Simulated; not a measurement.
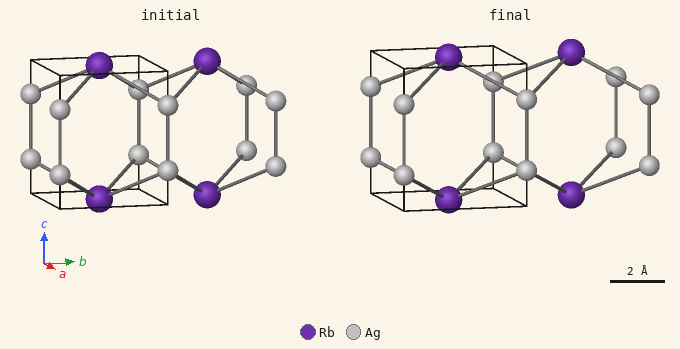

The structure of crystalline RbAg2 (a generated structure, set up in P4/mmm) (coarse preliminary run) before (left) and after (right) a relaxation, at one scale.

A ball-and-stick model of the cell of the calculation, repeated 1 × 2 × 1 with one cell outlined, seen slightly off an axis.

All numbers below come from an electronic-structure code, DFT PBE, scalar-relativistic, plane waves, PAW. Settings: plane-wave cutoff 420 eV; k-point mesh 4 × 4 × 4; occupations gaussian; smearing width 0.1 eV; no spin polarisation; cell and atoms relaxed; force threshold 0.04 eV/Å; at most 70 steps.

**Summarise the run.**

After 5 accepted moves (7 points after the start) the energy has fallen by 212 meV per atom. Largest force component: 0.29 eV/Å at the start, 0.0041 eV/Å at the end. Pressure: 8.33 GPa at the start and 0.18 GPa at the end. The SCF was repeated twice at an unchanged geometry on a basis and grid sized afresh for the cell, which shifted the energy by 5.6 meV per atom at most. The largest moves relative to the cell, 0.021 Å, are those of Ag atoms. Rb stays in place. Cell: a = b 4.197 → 4.770 Å (+13.6 %), c 5.063 → 5.407 Å (+6.8 %). Volume +37.9 %. Some distances before and after: Ag–Rb 3.237 → 3.637 Å, Ag–Ag 2.476 → 2.687 Å, Ag–Ag 2.587 → 2.720 Å. Bond angles that change, for instance: Rb–Ag–Rb 132.9° → 136.1°. The space group stays P4/mmm (No. 123). The run took 21 s on 1 thread of Intel(R) Xeon(R) Platinum 8275CL CPU @ 3.00GHz (Skylake/Cascade Lake) (shared host), peak memory 0.46 GiB.

Limits of the set-up: the k-point mesh may be coarse for a cell with partly filled bands.
